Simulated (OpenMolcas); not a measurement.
Pa⁴⁺ complex: multiconfigurational calculation

System: Pa⁴⁺ with 7 ligands (Cl; pentagonal bipyramid, 2.65 Å), neutralised by 7 outer point charges of +0.43 e, whose field is part of the energies.
Method: state-averaged CASSCF, active space 1 electron in the shell 5f, basis ANO-RCC-VTZP on the metal and ANO-RCC-VDZP on the ligands, DKH2 scalar Hamiltonian, spin-orbit coupling by RASSI with atomic mean-field integrals (OpenMolcas).

## Log (extracts)
```
--- SEWARD ---
Basis set label: PA.ANO-RCC...9S8P6D4F2G1H.

      Electronic valence basis set:
      ------------------
      Associated Effective Charge  91.000000 au
      Associated Actual Charge     91.000000 au
      Nuclear Model: Point charge

      Shell  nPrim  nBasis  Cartesian Spherical Contaminant
         s      27       9        X
         p      24       8        X
         d      18       6                 X
         f      14       4                 X
         g       6       2                 X
         h       3       1                 X
                  Relativistic Douglas-Kroll-Hess integrals:
                    - DKH order of Hamiltonian: 2
                    - DKH order of Properties : 0
                  Atomic mean-field integrals
--- RASSCF ---
Wave function specifications:
      -----------------------------

      Number of closed shell electrons         212
      Number of electrons in active shells       1
      Max number of holes in RAS1 space          0
      Max nr of electrons in RAS3 space          0
      Number of inactive orbitals              106
      Number of active orbitals                  7
      Number of secondary orbitals             133
      Spin quantum number                      0.5
      State symmetry                             1
Orbital specifications:
      -----------------------

      Symmetry species                           1
                                                 a
      Frozen orbitals                            0
      Inactive orbitals                        106
      Active orbitals                            7
      RAS1 orbitals                              0
      RAS2 orbitals                              7
      RAS3 orbitals                              0
      Secondary orbitals                       133
      Deleted orbitals                           0
      Number of basis functions                246
      Number of CSFs                             7
      Number of root(s) required                 7
      Iter CI   SX   CI       RASSCF       Energy    max ROT     max BLB   max BLB  Level Ln srch  Step   QN
          iter iter root      energy       change     param      element    value   shift minimum  type update
 Nr of preliminary CI iterations:   1
      Total energies have been shifted. Add               -30000.00 au
        1   1   12    0  -404.91047288    0.00E+00  -6.52E-02   97 125 1  1.99E-01*  0.88   0.00    SX    NO
        2   1   13    0  -405.47705318   -5.67E-01*  3.28E-02   97 125 1  1.18E-01*  0.98   0.00    SX    NO
        3   1   13    0  -405.61034888   -1.33E-01*  1.71E-02   97 125 1  6.25E-02*  1.01   0.00    SX    NO
        4   1   12    0  -405.64583481   -3.55E-02*  1.09E-02   97 125 1  3.33E-02*  1.02   0.00    SX    NO
        5   1   12    0  -405.65823186   -1.24E-02*  1.42E-02   48 127 1  2.03E-02*  1.03   2.50    LS   YES
        6   1   12    0  -405.66561320   -7.38E-03*  1.03E-02  106 158 1 -8.61E-03*  1.04   1.23    QN   YES
        7   1   11    0  -405.66703330   -1.42E-03*  6.31E-03  106 158 1 -4.83E-03*  1.03   1.64    LS   YES
        8   1   10    0  -405.66728780   -2.54E-04*  4.34E-03   97 125 1 -4.49E-03*  1.03   1.04    QN   YES
        9   1   10    0  -405.66751498   -2.27E-04*  2.93E-03   97 125 1 -1.92E-03*  1.03   1.68    LS   YES
       10   1   10    0  -405.66755975   -4.48E-05* -3.19E-03   42 157 1  1.44E-03*  1.03   1.01    QN   YES
       11   1    9    0  -405.66759791   -3.82E-05* -3.13E-03   48 172 1 -6.55E-04*  1.03   1.99    LS   YES
       12   1    9    0  -405.66761064   -1.27E-05* -1.74E-03   43 174 1  6.76E-04*  1.03   1.02    QN   YES
       13   1    8    0  -405.66761639   -5.76E-06* -1.52E-03   97 125 1 -2.64E-04*  1.03   1.88    LS   YES
       14   1    8    0  -405.66761803   -1.63E-06* -9.25E-04   36 160 1 -6.11E-04*  1.03   1.02    QN   YES
       15   1    8    0  -405.66761931   -1.28E-06* -7.56E-04   40 180 1  1.15E-04*  1.03   1.35    QN   YES
       16   1    7    0  -405.66761963   -3.20E-07*  4.90E-04   37 161 1  5.87E-05   1.03   1.42    QN   YES
       17   1    7    0  -405.66761972   -8.37E-08* -3.24E-04   37 125 1 -3.70E-05   1.03   1.46    QN   YES
       18   1    6    0  -405.66761975   -3.12E-08*  1.66E-04   43 183 1 -1.32E-05   1.03   1.36    QN   YES
       19   1    6    0  -405.66761976   -1.61E-08*  5.66E-05   48 171 1  8.96E-06   1.03   1.08    QN   YES
       20   1    5    0  -405.66761977   -2.58E-09   1.51E-05   36 160 1 -4.85E-06   1.03   1.24    QN   YES
      Convergence after 20 iterations
       21   1    5    0  -405.66761977   -2.23E-09   1.51E-05   97 171 1  1.80E-06   1.03   1.24    QN   YES
      Natural orbitals and occupation numbers for root  1
      sym 1:  -0.000000   0.000000   0.000000  -0.000000  -0.000000   1.000000  -0.000000
      Natural orbitals and occupation numbers for root  2
      sym 1:   0.000000   1.000000   0.000000  -0.000000   0.000000  -0.000000  -0.000000
      Natural orbitals and occupation numbers for root  3
      sym 1:   0.000000   0.000000   1.000000   0.000000   0.000000   0.000000   0.000000
::    RASSCF root number  1 Total energy: -30405.67319017
::    RASSCF root number  2 Total energy: -30405.67319017
::    RASSCF root number  3 Total energy: -30405.66806787
::    RASSCF root number  4 Total energy: -30405.66806787
::    RASSCF root number  5 Total energy: -30405.66418549
::    RASSCF root number  6 Total energy: -30405.66418549
::    RASSCF root number  7 Total energy: -30405.66245132
--- RASSI ---
SPIN-FREE ENERGIES:
  (Shifted by EMIN (a.u.) =     -30405.6731901727)

 SF State       Relative EMIN(au)   Rel lowest level(eV)    D:o, cm**(-1)

     1             0.0000000000        0.0000000000              0.0000
     2             0.0000000000        0.0000000000              0.0000
     3             0.0051223017        0.1393849290           1124.2153
     4             0.0051223028        0.1393849589           1124.2155
     5             0.0090046830        0.2450299064           1976.2995
     6             0.0090046830        0.2450299064           1976.2995
     7             0.0107388584        0.2922192235           2356.9070
     Dipole printing threshold changed to   1.00000000E+00

++ Dipole transition strengths (spin-free states):
   -----------------------------------------------
     for osc. strength at least  1.00000000E+00

  ( Max oscillator strength is only    2.2243896686682873E-005 )
--
Eigenvalues of complex Hamiltonian:
   -----------------------------------
  (Shifted by EMIN (a.u.) =     -30405.6731901727)

 SO State       Relative EMIN(au)   Rel lowest level(eV)    D:o, cm**(-1)

     1            -0.0141011574        0.0000000000              0.0000
     2            -0.0141011574        0.0000000000              0.0000
     3            -0.0080070734        0.1658284751           1337.4969
     4            -0.0080070734        0.1658284751           1337.4969
     5            -0.0079438444        0.1675490229           1351.3740
     6            -0.0079438444        0.1675490229           1351.3740
     7             0.0133794054        0.7477842096           6031.2864
     8             0.0133794054        0.7477842096           6031.2864
     9             0.0155592258        0.8071001427           6509.7017
    10             0.0155592258        0.8071001427           6509.7017
    11             0.0198139616        0.9228774021           7443.5082
    12             0.0198139616        0.9228774021           7443.5082
    13             0.0202923112        0.9358939599           7548.4939
    14             0.0202923112        0.9358939599           7548.4939
Weights of the five most important spin-orbit-free states for each spin-orbit state.

 SO State  Total energy (au)           Spin-free states, spin, and weights
 -------------------------------------------------------------------------------------------------------
    1        -0.014101       1 0.5  0.3924    2 0.5  0.3924    3 0.5  0.1076    4 0.5  0.1076    6 0.5  0.0000
    2        -0.014101       1 0.5  0.3924    2 0.5  0.3924    3 0.5  0.1076    4 0.5  0.1076    6 0.5  0.0000
    3        -0.008007       4 0.5  0.3369    3 0.5  0.3369    7 0.5  0.3262    5 0.5  0.0000    6 0.5  0.0000
    4        -0.008007       4 0.5  0.3369    3 0.5  0.3369    7 0.5  0.3262    5 0.5  0.0000    6 0.5  0.0000
    5        -0.007944       5 0.5  0.3673    6 0.5  0.3673    2 0.5  0.1327    1 0.5  0.1327    4 0.5  0.0000
    6        -0.007944       5 0.5  0.3673    6 0.5  0.3673    2 0.5  0.1327    1 0.5  0.1327    4 0.5  0.0000
    7         0.013379       1 0.5  0.3673    2 0.5  0.3673    6 0.5  0.1327    5 0.5  0.1327    3 0.5  0.0000
    8         0.013379       1 0.5  0.3673    2 0.5  0.3673    6 0.5  0.1327    5 0.5  0.1327    3 0.5  0.0000
    9         0.015559       3 0.5  0.3924    4 0.5  0.3924    2 0.5  0.1076    1 0.5  0.1076    7 0.5  0.0000
   10         0.015559       3 0.5  0.3924    4 0.5  0.3924    2 0.5  0.1076    1 0.5  0.1076    7 0.5  0.0000
   11         0.019814       7 0.5  0.6738    4 0.5  0.1631    3 0.5  0.1631    5 0.5  0.0000    6 0.5  0.0000
   12         0.019814       7 0.5  0.6738    4 0.5  0.1631    3 0.5  0.1631    5 0.5  0.0000    6 0.5  0.0000
```

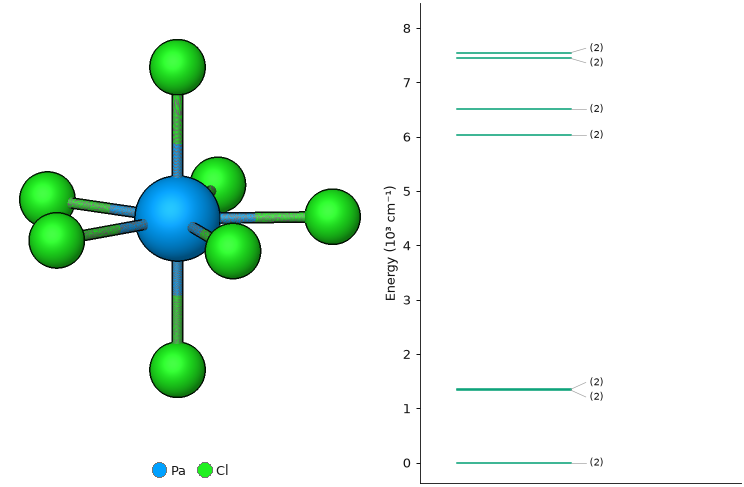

Fig. 1: Pa⁴⁺ (5f) with 7 ligands, Cl⁻, at 2.65 Å (arrangement: pentagonal bipyramid, D5h), neutralised by outer point charges of +0.43 e, and its levels. Labels give the representation in O, Td, D4 or D3 as the site allows (double group for half-integer spin) where it could be assigned and, in brackets, the degeneracy; spin-free states, where drawn, share the zero of the spin-orbit levels. The ground level is a Kramers doublet, 100 % from states of spin multiplicity 2, effective J = 2.57, with |mJ| = 3/2 the largest share (100 %). Its principal g values are 0.00, 0.00 and 2.37, easy-axis. The next level lies at 1,340 cm⁻¹. The lowest J multiplet spreads over 1,350 cm⁻¹. The active orbitals hold 95 to 99 % metal character (Löwdin), and the Mulliken charge of the metal is +1.76.

## Input
```
&GATEWAY
Coord
8

Pa 0.0 0.0 0.0
Cl 2.650000 0.000000 0.000000
Cl 0.818895 2.520300 0.000000
Cl -2.143895 1.557631 0.000000
Cl -2.143895 -1.557631 0.000000
Cl 0.818895 -2.520300 0.000000
Cl 0.000000 0.000000 2.650000
Cl 0.000000 0.000000 -2.650000
Basis=Pa.ANO-RCC-VTZP,Cl.ANO-RCC-VDZP
Group=NoSym
NoMove
AngMom=0.0 0.0 0.0
AMFI
RICD
XField
7 Angstrom 0
5.250000 0.000000 0.000000 0.428571
1.622339 4.993047 0.000000 0.428571
-4.247339 3.085873 0.000000 0.428571
-4.247339 -3.085873 0.000000 0.428571
1.622339 -4.993047 0.000000 0.428571
0.000000 0.000000 5.250000 0.428571
0.000000 0.000000 -5.250000 0.428571
&SEWARD
&RASSCF
FileOrb=start.orb
Symmetry=1
Spin=2
nActEl=1 0 0
Inactive=106
Ras2=7
CIRoot=7 7 1
SDav=7
CIMx=300
Iter=150 100
PrWF=0.3
OrbListing=Nothing
MaxOrb=0
LevShft=1.0
>>> COPY $Project.JobIph JOB001
&RASSI
NrOfJobIphs=1 7
1 2 3 4 5 6 7
IphNames
JOB001
EJob
SpinOrbit
DIPRint=1.0
SOCoupling=1000.0
Subsets=2
Property=9
'ANGMOM' 1 'ANGMOM' 2 'ANGMOM' 3 'MLTPL  1' 1 'MLTPL  1' 2 'MLTPL  1' 3
'AMFI' 1 'AMFI' 2 'AMFI' 3
SOProperty=3
'ANGMOM' 1 'ANGMOM' 2 'ANGMOM' 3
```

The file start.orb holds starting orbitals from an earlier step. A driver script formed the levels outside the program, from RASSI's spin-orbit matrix and the active-space energies, averaged over the components of each term or state.

Launched with:
```bash
OMP_NUM_THREADS=1 MOLCAS_MEM=2457 MOLCAS_PROJECT=a pymolcas a.inp > a.log  # once for each step of the input, in one work folder
```

## Summary

- outcome: converged
- energy of the lowest spin-free term: −30405.67319 hartree
- energy of the lowest spin-orbit level: −30405.68729 hartree
- largest spread among components of a term: 0.0 cm⁻¹
- hardware: 1 thread of Arm Neoverse V2, 24 GiB of memory available, shared host
- wall time: 4.2 min
- peak memory: 1.3 GiB

## Remarks

Limits: covalent bonds, ligand orbitals missing from the active space; distances are set from ionic radii, not optimised.
